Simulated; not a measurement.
CH4GeZn

```yaml
atoms:
  - { symbol: C, position_ang: [-0.6114, -0.3693, -0.2192] }
  - { symbol: Zn, position_ang: [-0.2592, 1.0255, -2.8295] }
  - { symbol: Ge, position_ang: [0.6011, -0.0327, 1.0379] }
  - { symbol: H, position_ang: [-0.5235, -1.2444, -0.8683] }
  - { symbol: H, position_ang: [-1.5621, 0.1694, -0.2461] }
  - { symbol: H, position_ang: [0.4888, 1.1709, 1.9720] }
  - { symbol: H, position_ang: [1.9276, -0.7875, 1.1074] }
```

At this geometry the atoms fall into two loosely joined parts.

Computed with RKS PBE0-D4/def2-SVP.

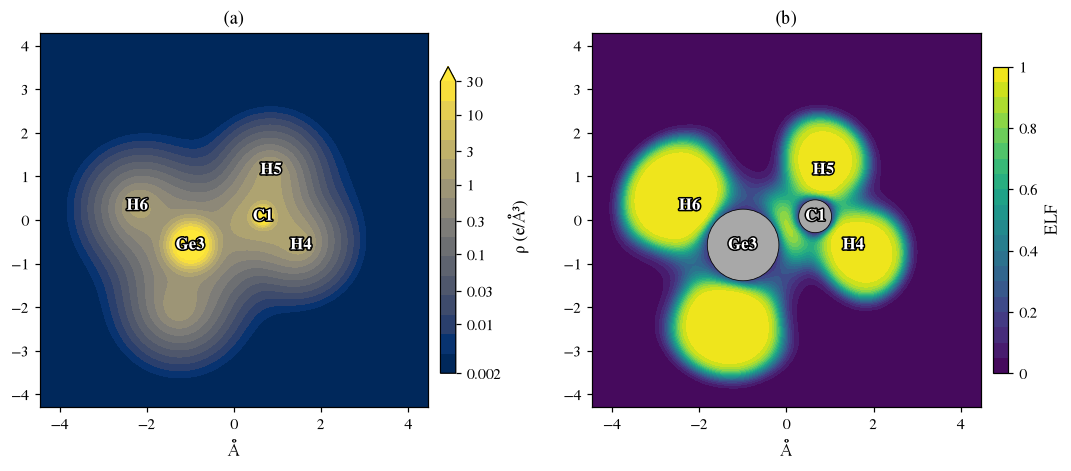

Figure 1. (a) total electron density; (b) ELF on the plane of atoms C1, Ge3 and H6. Grey discs cover the atomic cores in the ELF map.

Question: Read the bonding off the picture.

Answer:
- The plane passes through C, Ge and H nuclei.
- C–Ge (1.78 Å): ρ is about 1.1 e/Å³ halfway; the ELF peaks at about 0.85 in the valence shell of C, 0.7 Å from its nucleus, and is about 0.55 at the midpoint.
- C–H (1.09 Å): ρ at the midpoint is about 1.9 e/Å³; the ELF climbs to about 1 towards the hydrogen, as it does in any bond to H; a covalent bond by its length.
- Ge–H (1.53 Å): ρ is about 1.1 e/Å³ halfway; the ELF climbs to about 1 towards the hydrogen.

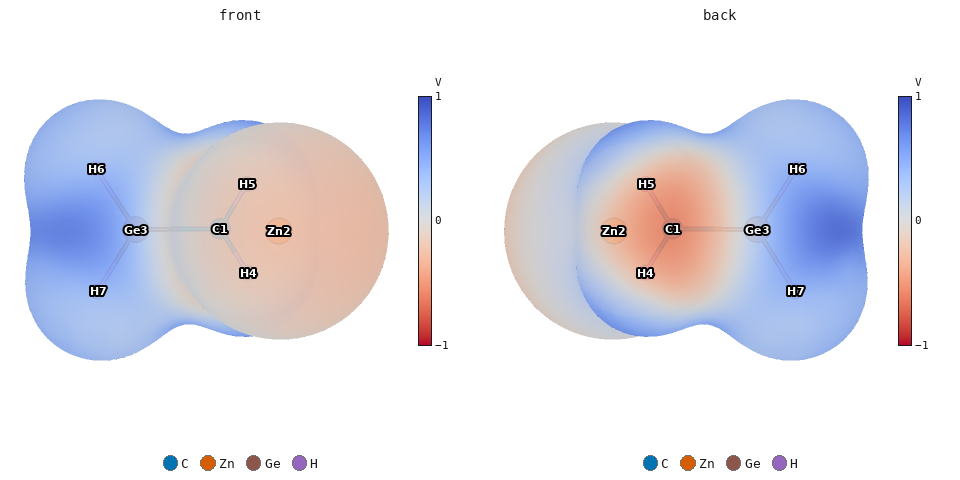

Figure 2. The molecular electrostatic potential painted on the density surface at 0.001 e/bohr³, seen from the front and from behind; red is negative and blue positive.

Question: Describe the electrostatic potential map.

Answer: The most negative region (about −0.6 V) lies over the π face of C1, the most positive (about +0.8 V) over Ge3.

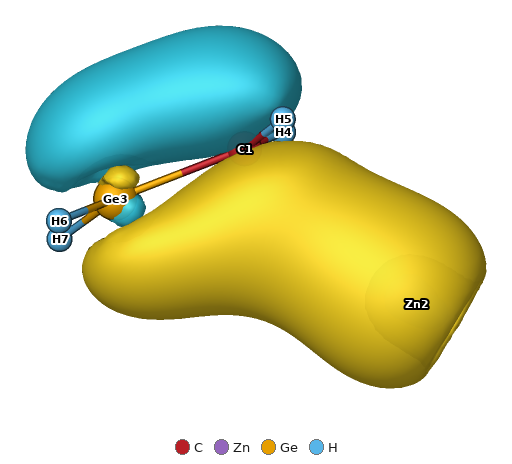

Figure 3. The HOMO−1 at ±0.1 Å⁻³ᐟ² (yellow and cyan are the two phases), seen from one side.

Question: Describe this orbital and give its energy.

Answer: By Hirshfeld shares it lies mainly on C1 (about 40 %), Ge3 (about 25 %) and Zn2 (about 25 %). Its energy is −7.17 eV.

Run time: the PBE0-D4/def2-SVP relaxation behind this (7 atoms in its input) took 44 s of wall time on 2 threads of Arm Neoverse V1, with a peak memory of 0.22 GiB. Command: `dft run input.yaml --threads 2 --pin off --max-ram 3072MiB --backend cpu --events-out ev --progress --plain --runs-dir out`. The host was shared, so the time is rough. The program was a development build.
